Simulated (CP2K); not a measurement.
# C2HBF2 (SMILES C#CB(F)F) at PBE0/TZV2P-MOLOPT-PBE0-GTH (core potential)

What is the energy change on altering one bond length of C2HBF2 at PBE0/TZV2P-MOLOPT-PBE0-GTH (core potential)? 

The calculation is run with CP2K 2026.2.

4 further runs of the same task are left out: 1 that didn't finish, 3 set aside as unsound or not needed.

## 1. The system as given

C2HBF2 has 6 atoms, charge 0, and is taken as a singlet. SMILES: `C#CB(F)F`. Geometry: relaxed at PBE0-D4/def2-TZVP.

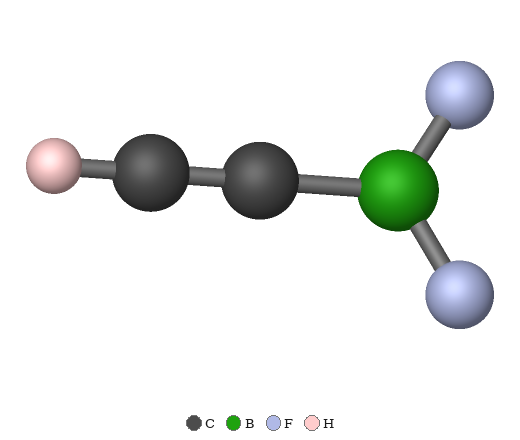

The structure, seen from a chosen angle (carbon dark grey, boron green, fluorine light blue, hydrogen pink).

## 2. The energy at PBE0/TZV2P-MOLOPT-PBE0-GTH (core potential)

Contents of molecule.inp:

```
&GLOBAL
  PROJECT_NAME molecule
  RUN_TYPE ENERGY
  PRINT_LEVEL MEDIUM
&END GLOBAL

&FORCE_EVAL
  METHOD Quickstep
  &DFT
    BASIS_SET_FILE_NAME BASIS_MOLOPT_UZH
    BASIS_SET_FILE_NAME BASIS_ADMM_UZH
    POTENTIAL_FILE_NAME POTENTIAL_UZH
    &QS
      METHOD GPW
      EPS_DEFAULT 1.0E-10
    &END QS
    &MGRID
      CUTOFF 400
      REL_CUTOFF 50
      NGRIDS 4
    &END MGRID
    &POISSON
      PERIODIC NONE
      POISSON_SOLVER MULTIPOLE
    &END POISSON
    ! self-consistent field
    &SCF
      SCF_GUESS ATOMIC
      EPS_SCF 1.0E-06
      MAX_SCF 50
      &OT
        MINIMIZER DIIS
        PRECONDITIONER FULL_ALL
      &END OT
      &OUTER_SCF
        EPS_SCF 1.0E-06
        MAX_SCF 8
      &END OUTER_SCF
    &END SCF
    &XC
      &XC_FUNCTIONAL
        &PBE
          SCALE_X 0.75
          SCALE_C 1.0
        &END PBE
      &END XC_FUNCTIONAL
      &HF
        FRACTION 0.25
        &SCREENING
          EPS_SCHWARZ 1.0E-09
        &END SCREENING
        &MEMORY
          MAX_MEMORY 1050
        &END MEMORY
      &END HF
    &END XC
    &AUXILIARY_DENSITY_MATRIX_METHOD
      ADMM_TYPE ADMMS
      EXCH_CORRECTION_FUNC PBEX
    &END AUXILIARY_DENSITY_MATRIX_METHOD
    &PRINT
      &MOMENTS
        PERIODIC F
        REFERENCE COM
        MAX_MOMENT 1
      &END MOMENTS
      &MO_CUBES
        NLUMO 1
        NHOMO -1
        WRITE_CUBE F
      &END MO_CUBES
      &HIRSHFELD OFF
      &END HIRSHFELD
    &END PRINT
  &END DFT
  ! atoms, cell and kinds
  &SUBSYS
    ! box in angstrom
    &CELL
      ABC 10.3 8.9 10.9
      PERIODIC NONE
    &END CELL
    &COORD
      C     -0.883700     0.450800     1.253400
      C     -0.218600     0.106200     0.311700
      B      0.622000    -0.329200    -0.878400
      F      0.153600    -1.179500    -1.766600
      F      1.841700     0.131700    -1.054100
      H     -1.473000     0.756000     2.087900
    &END COORD
    &TOPOLOGY
      &CENTER_COORDINATES
      &END CENTER_COORDINATES
    &END TOPOLOGY
    &KIND C
      BASIS_SET ORB TZV2P-MOLOPT-PBE0-GTH-q4
      BASIS_SET AUX_FIT admm-tzp-q4
      POTENTIAL GTH-PBE0-q4
    &END KIND
    &KIND B
      BASIS_SET ORB TZV2P-MOLOPT-PBE0-GTH-q3
      BASIS_SET AUX_FIT admm-tzp-q3
      POTENTIAL GTH-PBE0-q3
    &END KIND
    &KIND F
      BASIS_SET ORB TZV2P-MOLOPT-PBE0-GTH-q7
      BASIS_SET AUX_FIT admm-tzp-q7
      POTENTIAL GTH-PBE0-q7
    &END KIND
    &KIND H
      BASIS_SET ORB TZV2P-MOLOPT-PBE0-GTH-q1
      BASIS_SET AUX_FIT admm-tzp-q1
      POTENTIAL GTH-PBE0-q1
    &END KIND
  &END SUBSYS
&END FORCE_EVAL
```

Run with:

```bash
$ OMP_NUM_THREADS=1 cp2k.psmp molecule.inp > molecule.out
```

Output:

```text
CP2K| version string:                                       CP2K version 2026.2
[...]
 GLOBAL| Method name                                                        CP2K
[...]
 GLOBAL| Run type                                                         ENERGY
[...]
 DFT| Spin restricted Kohn-Sham (RKS) calculation                            RKS
 DFT| Multiplicity                                                             1
[...]
 DFT| Charge                                                                   0
[...]
 FUNCTIONAL| PBE:
 QS| Method:                                                                 GPW
[...]
 QS| Density cutoff [a.u.]:                                                200.0
[...]
 QS| Relative density cutoff [a.u.]:                                        25.0
[...]
                             - Atoms:                                          6
[...]
                             - Spherical basis functions:                    159
[...]
 Number of electrons:                                                         26
[...]
     1 OT DIIS     0.15E+00    3.2     0.15825318       -60.1496969194 -6.01E+01
[...]
    27 OT DIIS     0.15E+00    1.9     0.00000072       -63.2285323745 -1.28E-10
  *** SCF run converged in    27 steps ***
[...]
  Overlap energy of the core charge distribution:               0.00001758308928
  Self energy of the core charge distribution:               -165.46476741670659
  Core Hamiltonian energy:                                     47.10544509237324
  Hartree energy:                                              69.24003987772829
  Exchange-correlation energy:                                -10.84924053300396
  Hartree-Fock Exchange energy:                                -3.26002697801440
  Total energy:                                               -63.22853237453413
[...]
                     Mulliken Population Analysis
 #  Atom  Element  Kind  Atomic population                           Net charge
       1     C        1          4.059835                             -0.059835
       2     C        1          4.043367                             -0.043367
       3     B        2          2.424213                              0.575787
       4     F        3          7.289589                             -0.289589
       5     F        3          7.288549                             -0.288549
       6     H        4          0.894448                              0.105552
 # Total charge                             26.000000                  0.000000
[...]
  Dipole moment [Debye]
    X= -0.1076914E+01 Y=  0.5585143E+00 Z=  0.1521166E+01  Total=      1.9456686
[...]
 WARNING : did not converge in ot_eigensolver
 number of iterations          299  exceeded maximum
 current gradient / target gradient   4.9722780650824029E-005  /    1.0000000000000001E-005
[...]
 HOMO - LUMO gap [eV] :    7.468409
 ENERGY| Total FORCE_EVAL ( QS ) energy [hartree]            -63.228532374534133
[...]
```

Run time: 56 s. Hardware: 1 thread of Arm Neoverse V2, shared host; peak memory 0.91 GiB.

## 3. The distorted shape, same level

Contents of gas.inp:

```
&GLOBAL
    PROJECT gas
    RUN_TYPE ENERGY
    PRINT_LEVEL MEDIUM
&END GLOBAL

&FORCE_EVAL
    METHOD QUICKSTEP
    &DFT
        BASIS_SET_FILE_NAME BASIS_MOLOPT_UZH
        BASIS_SET_FILE_NAME BASIS_ADMM_UZH
        POTENTIAL_FILE_NAME POTENTIAL_UZH
        # Quickstep
        &QS
            METHOD GPW
            EPS_DEFAULT 1.0E-10
        &END QS
        # real-space grids
        &MGRID
            CUTOFF 400
            REL_CUTOFF 50
            NGRIDS 4
        &END MGRID
        &POISSON
            PERIODIC NONE
            POISSON_SOLVER MULTIPOLE
        &END POISSON
        &SCF
            SCF_GUESS ATOMIC
            EPS_SCF 1.0E-06
            MAX_SCF 100
            ADDED_MOS 3
            &DIAGONALIZATION
                ALGORITHM STANDARD
            &END DIAGONALIZATION
            &MIXING
                METHOD DIRECT_P_MIXING
                ALPHA 0.4
            &END MIXING
        &END SCF
        # exchange and correlation
        &XC
            &XC_FUNCTIONAL
                &PBE
                    SCALE_X 0.75
                    SCALE_C 1.0
                &END PBE
            &END XC_FUNCTIONAL
            &HF
                FRACTION 0.25
                &SCREENING
                    EPS_SCHWARZ 1.0E-09
                &END SCREENING
                &MEMORY
                    MAX_MEMORY 1050
                &END MEMORY
            &END HF
        &END XC
        &AUXILIARY_DENSITY_MATRIX_METHOD
            ADMM_TYPE ADMMS
            EXCH_CORRECTION_FUNC PBEX
        &END AUXILIARY_DENSITY_MATRIX_METHOD
        &PRINT
            &MOMENTS
                PERIODIC F
                REFERENCE COM
                MAX_MOMENT 1
            &END MOMENTS
            &MO ON
                ENERGIES T
                OCCUPATION_NUMBERS T
                NDIGITS 6
                &EACH
                    QS_SCF 0
                &END EACH
                ADD_LAST NUMERIC
            &END MO
            &HIRSHFELD OFF
            &END HIRSHFELD
        &END PRINT
    &END DFT
    # structure
    &SUBSYS
        # box in angstrom
        &CELL
            ABC 10.7 9.2 11.4
            PERIODIC NONE
        &END CELL
        &COORD
            C      4.071812     5.371394     7.090257
            C      4.736912     5.026793     6.148557
            B      5.997787     4.373706     4.363443
            F      5.529387     3.523406     3.475243
            F      7.217488     4.834606     4.187743
            H      3.482512     5.676593     7.924757
        &END COORD
        &KIND C
            BASIS_SET ORB TZV2P-MOLOPT-PBE0-GTH-q4
            BASIS_SET AUX_FIT admm-tzp-q4
            POTENTIAL GTH-PBE0-q4
        &END KIND
        &KIND B
            BASIS_SET ORB TZV2P-MOLOPT-PBE0-GTH-q3
            BASIS_SET AUX_FIT admm-tzp-q3
            POTENTIAL GTH-PBE0-q3
        &END KIND
        &KIND F
            BASIS_SET ORB TZV2P-MOLOPT-PBE0-GTH-q7
            BASIS_SET AUX_FIT admm-tzp-q7
            POTENTIAL GTH-PBE0-q7
        &END KIND
        &KIND H
            BASIS_SET ORB TZV2P-MOLOPT-PBE0-GTH-q1
            BASIS_SET AUX_FIT admm-tzp-q1
            POTENTIAL GTH-PBE0-q1
        &END KIND
    &END SUBSYS
&END FORCE_EVAL
```

Run with:

```bash
$ OMP_NUM_THREADS=1 cp2k.psmp -i gas.inp > gas.out 2>&1
```

Output:

```text
CP2K| version string:                                       CP2K version 2026.2
[...]
 GLOBAL| Method name                                                        CP2K
[...]
 GLOBAL| Run type                                                         ENERGY
[...]
 DFT| Spin restricted Kohn-Sham (RKS) calculation                            RKS
 DFT| Multiplicity                                                             1
[...]
 DFT| Charge                                                                   0
[...]
 FUNCTIONAL| PBE:
 QS| Method:                                                                 GPW
[...]
 QS| Density cutoff [a.u.]:                                                200.0
[...]
 QS| Relative density cutoff [a.u.]:                                        25.0
[...]
                             - Atoms:                                          6
[...]
                             - Spherical basis functions:                    159
[...]
 Number of electrons:                                                         26
[...]
     1 P_Mix/Diag. 0.40E+00    3.8     1.84426963       -59.8959501624 -5.99E+01
[...]
    16 DIIS/Diag.  0.11E-05    2.7     0.00000065       -63.1130418017 -2.05E-12
  *** SCF run converged in    16 steps ***
[...]
  Overlap energy of the core charge distribution:               0.00001738896845
  Self energy of the core charge distribution:               -165.46476741670659
  Core Hamiltonian energy:                                     46.58799841607071
  Hartree energy:                                              69.68623840986746
  Exchange-correlation energy:                                -10.71276138593941
  Hartree-Fock Exchange energy:                                -3.20976721400835
  Total energy:                                               -63.11304180174773
[...]
                     Mulliken Population Analysis
 #  Atom  Element  Kind  Atomic population                           Net charge
       1     C        1          4.113933                             -0.113933
       2     C        1          4.274027                             -0.274027
       3     B        2          2.229154                              0.770846
       4     F        3          7.232667                             -0.232667
       5     F        3          7.232034                             -0.232034
       6     H        4          0.918186                              0.081814
 # Total charge                             26.000000                 -0.000000
[...]
  Dipole moment [Debye]
    X=  0.4346309E+00 Y= -0.2290858E+00 Z= -0.6124376E+00  Total=      0.7851522
 ENERGY| Total FORCE_EVAL ( QS ) energy [hartree]            -63.113041801747734
[...]
```

Run time: 44 s. Hardware: 1 thread of Arm Neoverse V2, shared host; peak memory 1.1 GiB.

## 4. Results

Level: PBE0/TZV2P-MOLOPT-PBE0-GTH (core potential).

| quantity | value |
| --- | --- |
| first shape: total energy | -63.22853 Eh |
| first shape: dipole moment | 1.95 D |
| first shape: HOMO energy | -8.94 eV |
| first shape: LUMO energy | -1.47 eV |
| first shape: HOMO–LUMO gap | 7.47 eV |
| distorted shape: total energy | -63.11304 Eh |
| distorted shape: dipole moment | 0.79 D |
| distorted shape: HOMO energy | -8.12 eV |
| distorted shape: LUMO energy | -1.80 eV |
| distorted shape: HOMO–LUMO gap | 6.33 eV |
| energy change with the C2–B3 bond stretched from 1.521 to 2.281 Å | 3.143 eV |

**Reading.** With the C2–B3 bond stretched from 1.521 to 2.281 Å the energy rises by 3.14 eV (303 kJ/mol).
